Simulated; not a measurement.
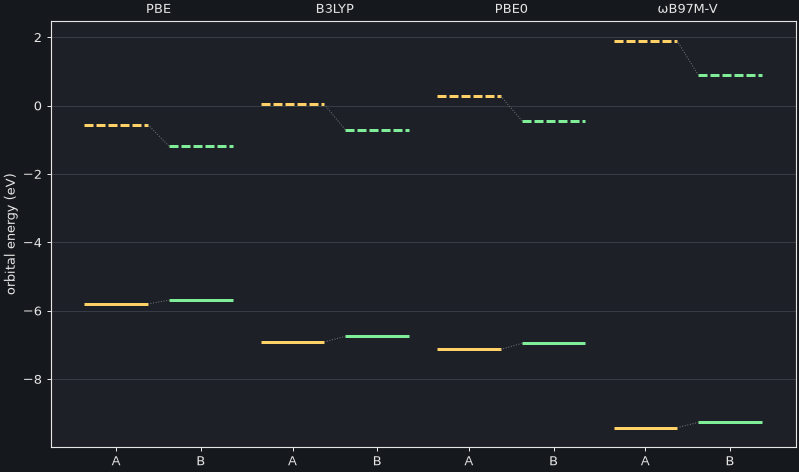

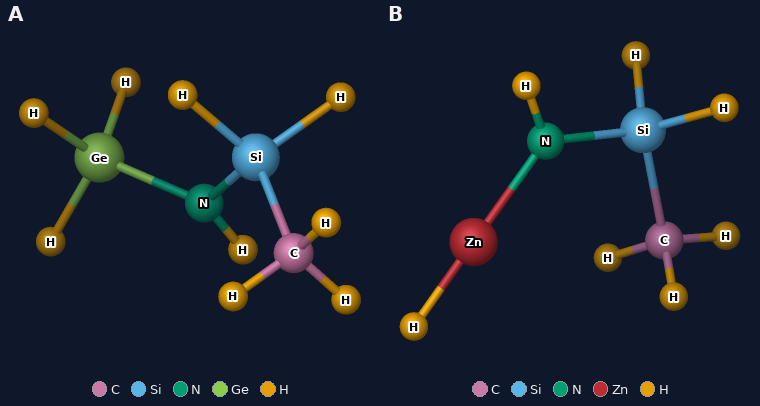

One change: A, CH₉GeNSi (SMILES C[SiH2][NH][GeH3]), becomes B, CH₇NSiZn (SMILES C[SiH2][NH][ZnH]). GeH₃ on N is replaced by ZnH. HOMO (solid) and LUMO (dashed) computed in def2-TZVPP at PBE0-D4/def2-TZVP geometries, both minima by their frequencies, gas phase. Empty levels above zero depend strongly on the basis.

### What does the change do to HOMO and LUMO?

PBE: the HOMO rises by 0.11 eV, the LUMO falls by 0.63 eV, and the separation goes from 5.25 to 4.50 eV. B3LYP: the HOMO rises by 0.17 eV, the LUMO falls by 0.75 eV, and the separation goes from 6.95 to 6.04 eV. PBE0: the HOMO rises by 0.18 eV, the LUMO falls by 0.72 eV, and the separation goes from 7.42 to 6.52 eV. ωB97M-V: the HOMO rises by 0.15 eV, the LUMO falls by 1.00 eV, and the separation goes from 11.32 to 10.16 eV.

### Do the functionals agree on the effect?

They agree on the direction for both levels; the HOMO shift lies between 0.11 and 0.18 eV and the LUMO shift between −1.00 and −0.63 eV, while the separations themselves differ by up to 6.1 eV between functionals.

Note: one conformer of each flexible molecule.
